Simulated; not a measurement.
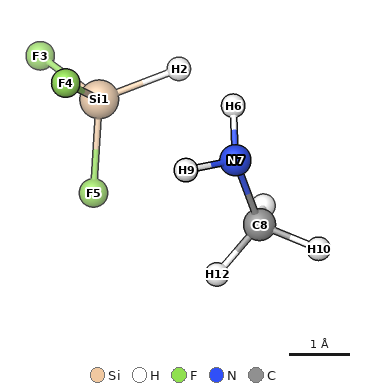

Starting structure of CH6F3NSi. The picture is a ball-and-stick view, seen from a free direction.

The run was meant to prepare an end point of a later path (reaction) calculation, from a guessed geometry; whether the relaxed structure still is that end point isn't judged here.

All numbers below come from RKS PBE0-D4/def2-SVP.

The input:
```yaml
crystal:
  periodic: [false, false, false]
  atoms:
    - { symbol: Si, position_ang: [-0.014928, -1.507331, -1.086968] }
    - { symbol: H, position_ang: [-0.134276, -1.701464, 0.333656] }
    - { symbol: F, position_ang: [-0.449708, -2.840564, -1.858396] }
    - { symbol: F, position_ang: [1.496296, -1.187201, -1.513028] }
    - { symbol: F, position_ang: [-0.951909, -0.327613, -1.626063] }
    - { symbol: H, position_ang: [0.85615, -0.222851, 1.075616] }
    - { symbol: "N", position_ang: [0.836244, 0.770316, 0.866462] }
    - { symbol: C, position_ang: [-0.471971, 1.380942, 0.930887] }
    - { symbol: H, position_ang: [1.379187, 0.972903, 0.037158] }
    - { symbol: H, position_ang: [-0.558788, 2.0893, 1.774293] }
    - { symbol: H, position_ang: [-1.276895, 0.636008, 1.055535] }
    - { symbol: H, position_ang: [-0.709301, 1.937456, 0.010748] }
basis:
  gaussian: { orbitals: def2-SVP }
hamiltonian:
  xc: pbe0
  dispersion: d4
relax:
  f_tol: 0.03
  max_steps: 50
```

Command:
```bash
dft run input.yaml --threads 2 --pin off --max-ram 3072MiB --backend cpu --events-out ev --progress --plain --runs-dir out
```

Predict the outcome.

Answer. F4 moves most after the best rigid fit: 1.31 Å. By element the largest moves are F 1.31 Å, H 1.13 Å, N 0.71 Å, C 0.25 Å, Si 0.17 Å. Near-neighbour distances that change, for instance: Si1–H2 1.439 → 1.465 Å, C8–H11 1.104 → 1.112 Å, N7–C8 1.445 → 1.441 Å. Bond angles that change, for instance: N7–C8–H11 112.3° → 116.7°, N7–C8–H10 112.1° → 109.9°. Among other motions, groups turn about N7–C8 by about 60°. After 25 accepted moves (26 points after the start) the energy has fallen by 3.98 kcal/mol. The largest force component goes from 0.56 to 0.018 eV/Å. The line search rejected the trial step at point 13 of the run, counted from 0.

Final geometry:

```xyz
12

Si   -0.0407   -1.6708   -1.0878
H    -1.1187   -1.3900   -0.1361
F    -0.3132   -3.0543   -1.8428
F     1.3817   -1.8014   -0.3588
F     0.0751   -0.5332   -2.2127
H     1.3273    0.4088    0.5373
N     0.7489    1.2145    0.3216
C    -0.4069    1.3518    1.1704
H     0.5354    1.2194   -0.6706
H    -0.0922    1.4177    2.2239
H    -1.1676    0.5423    1.1127
H    -0.9291    2.2949    0.9428
```

After the run, drawn alike:

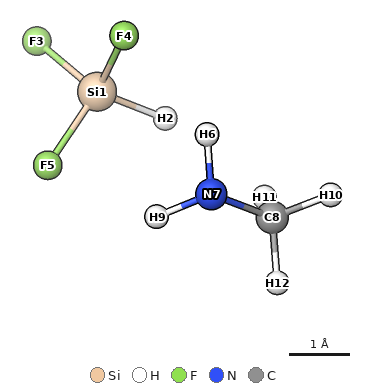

The PBE0-D4/def2-SVP relaxation behind this (12 atoms in its input) took 92 s on 2 threads of Arm Neoverse V1, with a peak memory of 0.28 GiB. The host was shared, so the time is rough. The program was a development build.
